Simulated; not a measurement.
# Li + LiF (Li₂F) radical: an exchange reaction of three atoms

Aim: map the energy of Li + LiF (the system Li + FLi), spin multiplicity 2 over two coordinates, and find its wells, ridges and stiffness.

The runs use an electronic-structure code; UKS PBE0-D4/def2-SVPD.

## 1. The part Li radical alone

input.yaml reads:

```yaml
crystal:
  periodic: [false, false, false]
  atoms:
    - { symbol: Li, position_ang: [0.0, 0.0, 0.0] }
magnetization:
  spin_polarized: true
  initial_magnetization: 1
basis:
  gaussian: { orbitals: def2-SVPD }
hamiltonian:
  xc: pbe0
```

On the command line:

```
> dft run input.yaml --threads 1 --pin off --max-ram 2560MiB --backend cpu --events-out ev --progress --plain --runs-dir out
```

The program printed:

```text
Warning: RAYON_NUM_THREADS=1 ignored (pool sized by the plan → 1); use --threads N
Engine: dft, aarch64-unknown-linux-gnu
Functional definition: PBE0
  parameter a = 0.25
  parameter kappa = 0.804
  parameter beta = 0.06672455060314922
  exchange = (1 - a)*pbe_x(kappa = kappa, mu = beta*pi^2/3) + a*exact_x
  correlation = pbe_c(beta = beta)
50 factors; integrals over basis functions are off by at most 2.4e-5 eV
mean field evaluation 1: about -202.9758 eV, gradient 3.2e-1 eV
mean field evaluation 2: about -202.9757 eV, gradient 3.2e-1 eV
mean field evaluation 4: about -202.9811 eV, gradient 6.2e-2 eV
mean field evaluation 8: about -202.9813 eV, gradient 4.0e-6 eV
mean field -202.98131957 eV, -7.4594259085 hartree, gradient 4.0e-6 eV, S^2 0.750000; 0 other end points of the search recorded, 0 dependent functions left out
reference -202.98134994 eV, -7.4594270246 hartree; 2, 1 occupied and 10, 11 virtual orbitals, 50 factors
Total energy: -202.98134994 eV, -7.4594270246 hartree
```

It took 0.2 s on 1 thread of Arm Neoverse V1, shared host; peak memory 0.065 GiB.

## 2. The part LiF alone

input.yaml reads:

```yaml
crystal:
  periodic: [false, false, false]
  atoms:
    - { symbol: Li, position_ang: [0.0, 0.0, 0.0] }
    - { symbol: F, position_ang: [1.88, 0.0, 0.0] }
basis:
  gaussian: { orbitals: def2-SVPD }
hamiltonian:
  xc: pbe0
  dispersion: d4
output:
  forces: true
relax:
  f_tol: 0.003
  max_steps: 120
```

On the command line:

```
> dft run input.yaml --threads 1 --pin off --max-ram 2560MiB --backend cpu --events-out ev --progress --plain --runs-dir out
```

The program printed:

```text
Warning: RAYON_NUM_THREADS=1 ignored (pool sized by the plan → 1); use --threads N
The last accepted step is kept in <dir> (removed where the run ends without a failure and the disk answers)
[... 7 set-up lines as earlier in the session ...]
414 factors; integrals over basis functions are off by at most 3.2e-4 eV
mean field evaluation 1: about -2913.7522 eV, gradient 4.6e1 eV
mean field evaluation 2: about -2845.1821 eV, gradient 1.9e2 eV
mean field evaluation 4: about -2917.5482 eV, gradient 2.7e0 eV
mean field evaluation 8: about -2917.5588 eV, gradient 9.1e-3 eV
mean field -2917.55875519 eV, -107.2183066609 hartree, gradient 2.0e-5 eV, S^2 0.000000; 0 other end points of the search recorded, 0 dependent functions left out
the calculation of the forces begins
reference -2917.55877477 eV, -107.2183073806 hartree; 6, 6 occupied and 29, 29 virtual orbitals, 414 factors
relax step   1: F+E_penalty+E_count = -2917.56429371 eV  Δ(F+E_penalty+E_count) = +0.000e0 eV  max|allowed force component| = 2.309e0 eV/Å  Δτ_max = 0.0000 Å  (21 SCF iters, accepted)
these checks for a lower state are left out or cut short: starts, cluster_reference, orbital_swaps, neighbouring_geometries, increment
414 factors; integrals over basis functions are off by at most 3.0e-4 eV
mean field evaluation 16: about -2917.9063 eV, gradient 1.2e-1 eV
mean field -2917.90638517 eV, -107.2310818270 hartree, gradient 3.0e-6 eV, S^2 0.000000; 0 other end points of the search recorded, 0 dependent functions left out
the calculation of the forces begins
reference -2917.90640574 eV, -107.2310825828 hartree; 6, 6 occupied and 29, 29 virtual orbitals, 414 factors
relax step   2: F+E_penalty+E_count = -2917.91190969 eV  Δ(F+E_penalty+E_count) = -3.476e-1 eV  max|allowed force component| = 1.402e0 eV/Å  Δτ_max = 0.0898 Å  (25 SCF iters, accepted)
these checks for a lower state are left out or cut short: starts, cluster_reference, orbital_swaps, neighbouring_geometries, increment
414 factors; integrals over basis functions are off by at most 2.2e-4 eV
mean field -2917.94435187 eV, -107.2324770774 hartree, gradient 8.9e-6 eV, S^2 0.000000; 0 other end points of the search recorded, 0 dependent functions left out
the calculation of the forces begins
reference -2917.94437354 eV, -107.2324778738 hartree; 6, 6 occupied and 29, 29 virtual orbitals, 414 factors
relax step   3: F+E_penalty+E_count = -2917.94993236 eV  Δ(F+E_penalty+E_count) = -3.802e-2 eV  max|allowed force component| = 1.535e0 eV/Å  Δτ_max = 0.1021 Å  (25 SCF iters, accepted)
these checks for a lower state are left out or cut short: starts, cluster_reference, orbital_swaps, neighbouring_geometries, increment
414 factors; integrals over basis functions are off by at most 2.6e-4 eV
mean field evaluation 32: about -2918.0021 eV, gradient 5.4e-2 eV
mean field -2918.00208376 eV, -107.2345986853 hartree, gradient 6.5e-5 eV, S^2 0.000000; 0 other end points of the search recorded, 0 dependent functions left out
the calculation of the forces begins
reference -2918.00210484 eV, -107.2345994601 hartree; 6, 6 occupied and 29, 29 virtual orbitals, 414 factors
relax step   4: F+E_penalty+E_count = -2918.00763920 eV  Δ(F+E_penalty+E_count) = -5.771e-2 eV  max|allowed force component| = 2.119e-2 eV/Å  Δτ_max = 0.0411 Å  (20 SCF iters, accepted)
these checks for a lower state are left out or cut short: starts, cluster_reference, orbital_swaps, neighbouring_geometries, increment
414 factors; integrals over basis functions are off by at most 2.6e-4 eV
mean field -2918.00209798 eV, -107.2345992078 hartree, gradient 8.8e-6 eV, S^2 0.000000; 0 other end points of the search recorded, 0 dependent functions left out
the calculation of the forces begins
reference -2918.00211907 eV, -107.2345999828 hartree; 6, 6 occupied and 29, 29 virtual orbitals, 414 factors
relax step   5: F+E_penalty+E_count = -2918.00765378 eV  Δ(F+E_penalty+E_count) = -1.458e-5 eV  max|allowed force component| = 1.911e-3 eV/Å  Δτ_max = 0.0006 Å  (17 SCF iters, accepted)
414 factors; integrals over basis functions are off by at most 2.6e-4 eV
mean field -2918.00209798 eV, -107.2345992078 hartree, gradient 8.8e-6 eV, S^2 0.000000; 1 other end points of the search recorded, 0 dependent functions left out
the calculation of the forces begins
reference -2918.00211907 eV, -107.2345999828 hartree; 6, 6 occupied and 29, 29 virtual orbitals, 414 factors
Total energy: -2918.00767487 eV, -107.2348041549 hartree
Atom 0 at     0.151508    -0.000000    -0.000000 Å, force     0.001911    -0.000000     0.000000 eV/Å
Atom 1 at     1.728492     0.000000     0.000000 Å, force    -0.001911     0.000000    -0.000000 eV/Å
Dipole moment:    -1.318632     0.000000     0.000000 e Å
```

Wall time 2.6 s (1 thread of Arm Neoverse V1, shared host); peak memory 0.083 GiB.

Step by step:

```tsv
step	energy from step 1 (eV)	largest force component (eV/Å)
1	0.0000	2.3094
2	-0.3476	1.4021
3	-0.3856	1.5351
4	-0.4433	0.0212
5	-0.4434	0.0019
```

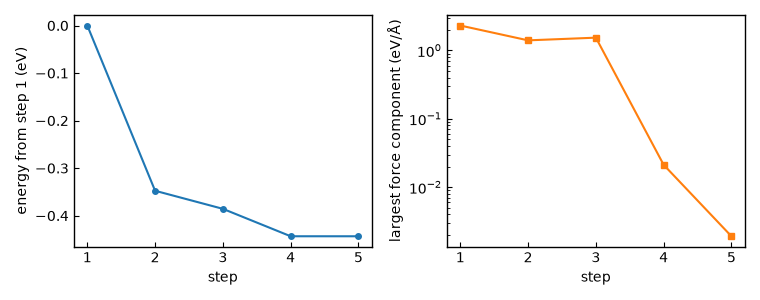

Energy and largest force along the relaxation.

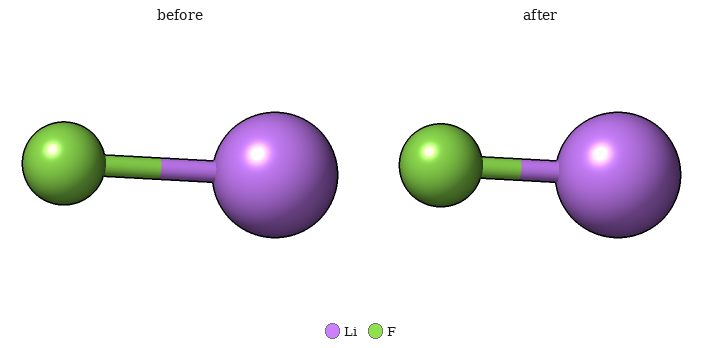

Before and after, at one scale.

The bond:

```tsv
bond	before (Å)	after (Å)	change (Å)
Li1–F2	1.880	1.577	-0.303
```

## 3. The grid

First coordinate, distance Li1–Li2: 17 values from 2.048 to 4.048 Å. Second coordinate, distance Li2–F3: 17 values from 1.504 to 3.504 Å.

Nothing else is relaxed (the angle Li1–Li2–F3 is fixed at 120 degrees). Energies count from Li far from the relaxed LiF (each part in its own basis).

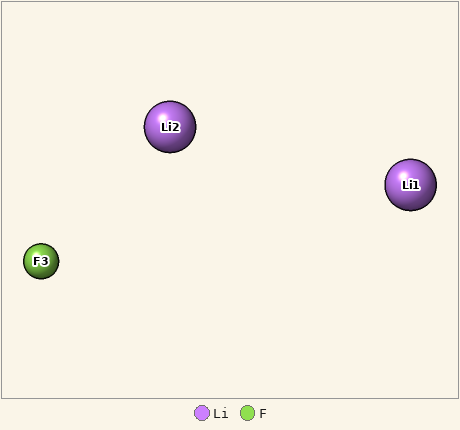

The geometry at distance Li1–Li2 = 3.424 Å, distance Li2–F3 = 2.590 Å.

Of the runs on the grid, 3 are shown in the steps below; the others differ only in the two coordinates.

## 4. Point distance Li1–Li2 = 3.424 Å, distance Li2–F3 = 2.590 Å

input.yaml reads:

```yaml
crystal:
  periodic: [false, false, false]
  atoms:
    - { symbol: Li, position_ang: [-3.424, 0.0, 0.0] }
    - { symbol: Li, position_ang: [0.0, 0.0, 0.0] }
    - { symbol: F, position_ang: [1.295, 2.243006, 0.0] }
magnetization:
  spin_polarized: true
  initial_magnetization: 1
basis:
  gaussian: { orbitals: def2-SVPD }
hamiltonian:
  xc: pbe0
  dispersion: d4
output:
  forces: true
```

On the command line:

```
> dft run input.yaml --threads 1 --pin off --max-ram 2560MiB --backend cpu --events-out ev --progress --plain --runs-dir out
```

The program printed:

```text
Warning: RAYON_NUM_THREADS=1 ignored (pool sized by the plan → 1); use --threads N
[... 7 set-up lines as earlier in the session ...]
555 factors; integrals over basis functions are off by at most 3.2e-4 eV
mean field evaluation 1: about -3114.6716 eV, gradient 3.3e1 eV
mean field evaluation 2: about -2772.2847 eV, gradient 1.0e2 eV
mean field evaluation 4: about -3114.3753 eV, gradient 3.2e1 eV
mean field evaluation 8: about -3119.2372 eV, gradient 8.3e-2 eV
mean field -3119.23736013 eV, -114.6298586899 hartree, gradient 2.0e-5 eV, S^2 0.750188; 0 other end points of the search recorded, 0 dependent functions left out
the calculation of the forces begins
reference -3119.23739691 eV, -114.6298600412 hartree; 8, 7 occupied and 39, 40 virtual orbitals, 555 factors
Total energy: -3119.34239355 eV, -114.6337185968 hartree
Atom 0 at    -3.424000     0.000000     0.000000 Å, force    -0.201922     0.006171    -0.000000 eV/Å
Atom 1 at     0.000000     0.000000     0.000000 Å, force     1.015237     1.386217    -0.000000 eV/Å
Atom 2 at     1.295000     2.243006     0.000000 Å, force    -0.813315    -1.392387     0.000000 eV/Å
Dipole moment:    -2.245299    -1.681374    -0.000000 e Å
```

It took 1.4 s on 1 thread of Arm Neoverse V1, shared host; peak memory 0.1 GiB.

That is 159 kJ/mol from the zero.

## 5. Point distance Li1–Li2 = 3.424 Å, distance Li2–F3 = 1.558 Å

input.yaml: that of step 4 with these lines changed.

```diff
@@ -5,3 +5,3 @@
     - { symbol: Li, position_ang: [0.0, 0.0, 0.0] }
-    - { symbol: F, position_ang: [1.295, 2.243006, 0.0] }
+    - { symbol: F, position_ang: [0.779, 1.349268, 0.0] }
 magnetization:
```

On the command line:

```
> dft run input.yaml --threads 1 --pin off --max-ram 2560MiB --backend cpu --events-out ev --progress --plain --runs-dir out
```

The program printed:

```text
Warning: RAYON_NUM_THREADS=1 ignored (pool sized by the plan → 1); use --threads N
[... 7 set-up lines as earlier in the session ...]
555 factors; integrals over basis functions are off by at most 2.5e-4 eV
mean field evaluation 1: about -3116.8758 eV, gradient 3.4e1 eV
mean field evaluation 2: about -2875.3722 eV, gradient 1.6e2 eV
mean field evaluation 4: about -3121.1302 eV, gradient 1.6e0 eV
mean field evaluation 8: about -3121.1545 eV, gradient 5.8e-2 eV
mean field evaluation 16: about -3121.1546 eV, gradient 2.8e-5 eV
mean field -3121.15456666 eV, -114.7003147303 hartree, gradient 2.8e-5 eV, S^2 0.750049; 0 other end points of the search recorded, 0 dependent functions left out
the calculation of the forces begins
reference -3121.15460930 eV, -114.7003162971 hartree; 8, 7 occupied and 39, 40 virtual orbitals, 555 factors
Total energy: -3121.18951546 eV, -114.7015990751 hartree
Atom 0 at    -3.424000     0.000000     0.000000 Å, force     0.039284     0.000768    -0.000000 eV/Å
Atom 1 at     0.000000     0.000000     0.000000 Å, force    -0.291119    -0.440333    -0.000000 eV/Å
Atom 2 at     0.779000     1.349268     0.000000 Å, force     0.251834     0.439564     0.000000 eV/Å
Dipole moment:    -1.360162    -0.811861     0.000000 e Å
```

Run time: 1.5 s. Hardware: 1 thread of Arm Neoverse V1, shared host; peak memory 0.1 GiB.

Energy on the map's scale: −19 kJ/mol.

## 6. Point distance Li1–Li2 = 3.277 Å, distance Li2–F3 = 1.558 Å

input.yaml: that of step 5 with these lines changed.

```diff
@@ -3,3 +3,3 @@
   atoms:
-    - { symbol: Li, position_ang: [-3.424, 0.0, 0.0] }
+    - { symbol: Li, position_ang: [-3.277, 0.0, 0.0] }
     - { symbol: Li, position_ang: [0.0, 0.0, 0.0] }
```

On the command line:

```
> dft run input.yaml --threads 1 --pin off --max-ram 2560MiB --backend cpu --events-out ev --progress --plain --runs-dir out
```

The program printed:

```text
Warning: RAYON_NUM_THREADS=1 ignored (pool sized by the plan → 1); use --threads N
[... 7 set-up lines as earlier in the session ...]
555 factors; integrals over basis functions are off by at most 2.5e-4 eV
mean field evaluation 1: about -3116.9051 eV, gradient 3.4e1 eV
mean field evaluation 2: about -2880.7542 eV, gradient 1.6e2 eV
mean field evaluation 4: about -3121.1384 eV, gradient 1.7e0 eV
mean field evaluation 8: about -3121.1617 eV, gradient 5.9e-2 eV
mean field evaluation 16: about -3121.1619 eV, gradient 3.0e-5 eV
mean field -3121.16185224 eV, -114.7005824704 hartree, gradient 3.0e-5 eV, S^2 0.750060; 0 other end points of the search recorded, 0 dependent functions left out
the calculation of the forces begins
reference -3121.16189433 eV, -114.7005840172 hartree; 8, 7 occupied and 39, 40 virtual orbitals, 555 factors
Total energy: -3121.18920704 eV, -114.7015877407 hartree
Atom 0 at    -3.277000     0.000000     0.000000 Å, force    -0.055349     0.006292    -0.000000 eV/Å
Atom 1 at     0.000000     0.000000     0.000000 Å, force    -0.193488    -0.463757     0.000000 eV/Å
Atom 2 at     0.779000     1.349268     0.000000 Å, force     0.248837     0.457465    -0.000000 eV/Å
Dipole moment:    -1.376118    -0.790878     0.000000 e Å
```

Wall time 1.5 s (1 thread of Arm Neoverse V1, shared host); peak memory 0.1 GiB.

Energy on the map's scale: −19 kJ/mol.

## 7. Energy over the grid

289 points were computed. Energies in kJ/mol, from Li far from the relaxed LiF (each part in its own basis); the table lists every other line.

| distance Li2–F3 (Å) ↓, distance Li1–Li2 (Å) → | 2.048 | 2.182 | 2.378 | 2.607 | 2.860 | 3.134 | 3.424 | 3.729 | 4.048 |
| --- | --- | --- | --- | --- | --- | --- | --- | --- | --- |
| 3.504 | 369 | 343 | 317 | 299 | 291 | 289 | 282 | 289 | 300 |
| 3.185 | 335 | 309 | 283 | 265 | 256 | 254 | 246 | 253 | 263 |
| 2.880 | 291 | 266 | 241 | 224 | 215 | 212 | 204 | 210 | 219 |
| 2.590 | 240 | 216 | 192 | 175 | 167 | 165 | 159 | 162 | 170 |
| 2.316 | 184 | 161 | 137 | 122 | 113 | 111 | 111 | 113 | 118 |
| 2.063 | 125 | 103 | 81 | 66 | 58 | 56 | 56 | 59 | 64 |
| 1.834 | 74 | 53 | 33 | 18 | 11 | 8 | 8 | 10 | 15 |
| 1.638 | 45 | 25 | 6 | −8 | −15 | −18 | −19 | −17 | −13 |
| 1.504 | 47 | 29 | 10 | −3 | −10 | −13 | −14 | −12 | −9 |

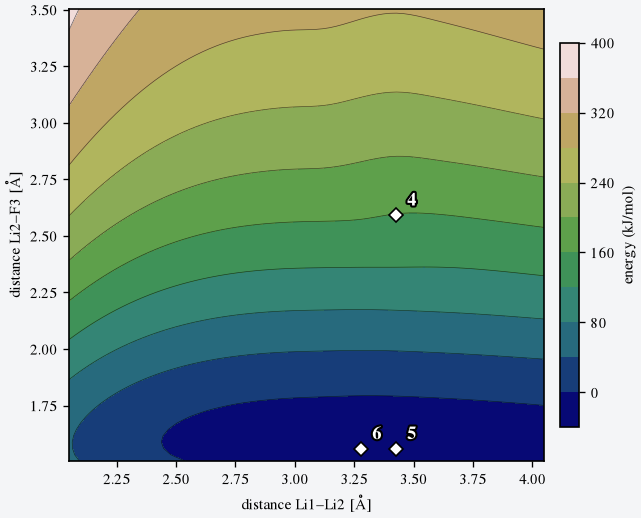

The map; numbers mark the steps of this session that print a point's run. In the figure: filled contours. Between grid points the surface is interpolated.

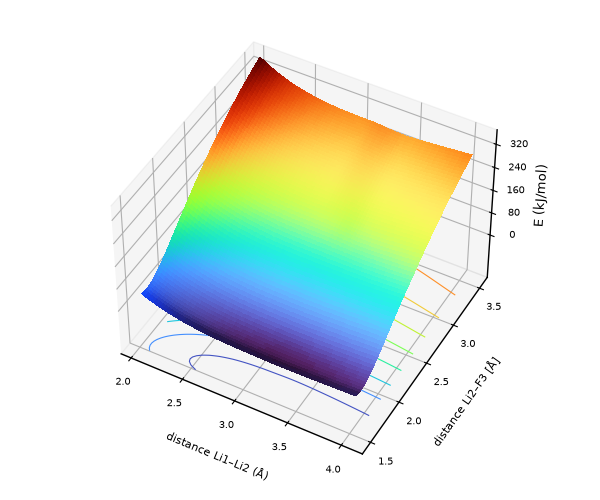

The same map in relief. The picture shows a relief with its contours projected below. Between grid points the surface is interpolated.

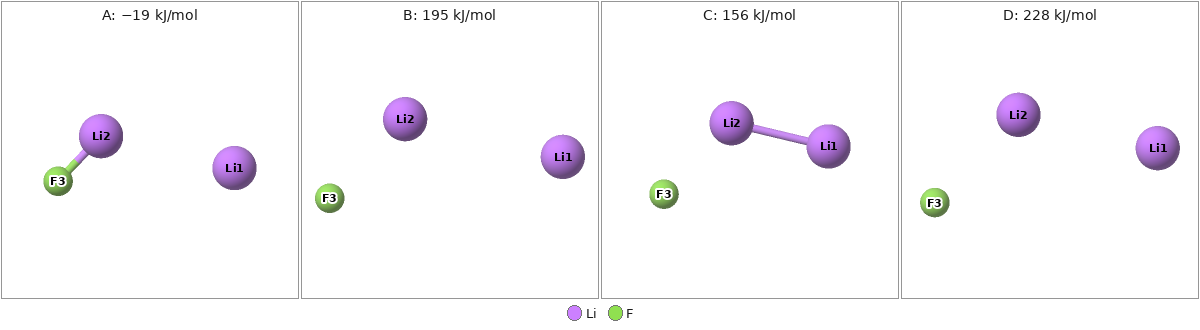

Structures on the grid, at one scale: A at distance Li1–Li2 = 3.424 Å, distance Li2–F3 = 1.558 Å; B at distance Li1–Li2 = 4.048 Å, distance Li2–F3 = 2.733 Å; C at distance Li1–Li2 = 2.489 Å, distance Li2–F3 = 2.451 Å; D at distance Li1–Li2 = 3.575 Å, distance Li2–F3 = 3.031 Å.

The dipole moment (D) at each point:

| distance Li2–F3 (Å) ↓, distance Li1–Li2 (Å) → | 2.048 | 2.182 | 2.378 | 2.607 | 2.860 | 3.134 | 3.424 | 3.729 | 4.048 |
| --- | --- | --- | --- | --- | --- | --- | --- | --- | --- |
| 3.504 | 14.0 | 14.4 | 14.9 | 15.6 | 16.3 | 17.0 | 17.7 | 18.2 | 18.3 |
| 3.185 | 14.0 | 14.3 | 14.8 | 15.4 | 15.9 | 16.4 | 16.6 | 16.7 | 16.7 |
| 2.880 | 12.9 | 13.2 | 13.7 | 14.2 | 14.6 | 14.9 | 15.1 | 15.1 | 15.0 |
| 2.590 | 11.4 | 11.8 | 12.3 | 12.7 | 13.1 | 13.3 | 13.5 | 13.5 | 13.3 |
| 2.316 | 10.0 | 10.4 | 10.9 | 11.3 | 11.6 | 11.8 | 11.9 | 11.9 | 11.7 |
| 2.063 | 8.7 | 9.1 | 9.5 | 9.9 | 10.2 | 10.4 | 10.5 | 10.4 | 10.2 |
| 1.834 | 7.5 | 7.8 | 8.3 | 8.7 | 9.0 | 9.1 | 9.2 | 9.1 | 8.9 |
| 1.638 | 6.4 | 6.8 | 7.3 | 7.7 | 7.9 | 8.1 | 8.1 | 7.9 | 7.8 |
| 1.504 | 5.8 | 6.1 | 6.6 | 6.9 | 7.2 | 7.3 | 7.3 | 7.2 | 7.0 |

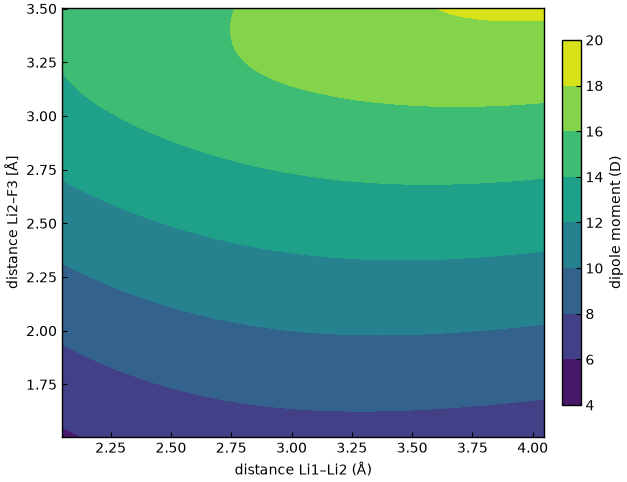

The dipole moment over the grid. In the figure: filled contours. Between grid points the surface is interpolated.

On the same grid, largest force on an atom (eV/Å):

```csv
"distance Li2–F3 (Å) ↓, distance Li1–Li2 (Å) →",2.048,2.182,2.378,2.607,2.860,3.134,3.424,3.729,4.048
3.504,2.96,2.37,1.74,1.28,1.03,1.01,1.02,1.06,1.08
3.185,3.17,2.60,2.01,1.59,1.35,1.32,1.29,1.31,1.33
2.880,3.37,2.83,2.27,1.87,1.64,1.60,1.56,1.60,1.62
2.590,3.57,3.06,2.54,2.17,1.95,1.87,1.72,1.86,1.92
2.316,3.75,3.27,2.78,2.44,2.25,2.18,2.12,1.95,2.01
2.063,3.78,3.33,2.86,2.54,2.36,2.30,2.31,2.32,2.35
1.834,3.41,2.95,2.48,2.16,1.98,1.93,1.94,1.97,2.00
1.638,2.39,1.89,1.34,0.92,0.67,0.60,0.60,0.63,0.67
1.504,2.06,1.77,1.57,1.57,1.59,1.58,1.57,1.56,1.54
```

## 8. What came out

```
                       quantity                                                                                                                                                     value
                   lowest point                                                                                         distance Li1–Li2 = 3.424 Å, distance Li2–F3 = 1.558 Å, −19 kJ/mol
         highest computed point                                                                        distance Li1–Li2 = 2.048 Å, distance Li2–F3 = 3.504 Å, 389 kJ/mol above the lowest
              dipole moment (D)    5.8 at distance Li1–Li2 = 2.048 Å, distance Li2–F3 = 1.504 Å to 18.3 at distance Li1–Li2 = 4.048 Å, distance Li2–F3 = 3.504 Å; 7.6 at the lowest point
largest force on an atom (eV/Å)  0.51 at distance Li1–Li2 = 4.048 Å, distance Li2–F3 = 1.558 Å to 3.80 at distance Li1–Li2 = 2.048 Å, distance Li2–F3 = 2.187 Å; 0.53 at the lowest point
        time for the whole task                                                                                                                           11 min on 1 thread, shared host
```

**Reading.** The lowest computed point is at distance Li1–Li2 = 3.424 Å, distance Li2–F3 = 1.558 Å, −19 kJ/mol from Li far from the relaxed LiF (each part in its own basis). It is the only kind of minimum in the scanned range. The highest computed point, distance Li1–Li2 = 2.048 Å, distance Li2–F3 = 3.504 Å, lies 389 kJ/mol above the lowest. Round the minimum the two coordinates are nearly uncoupled.
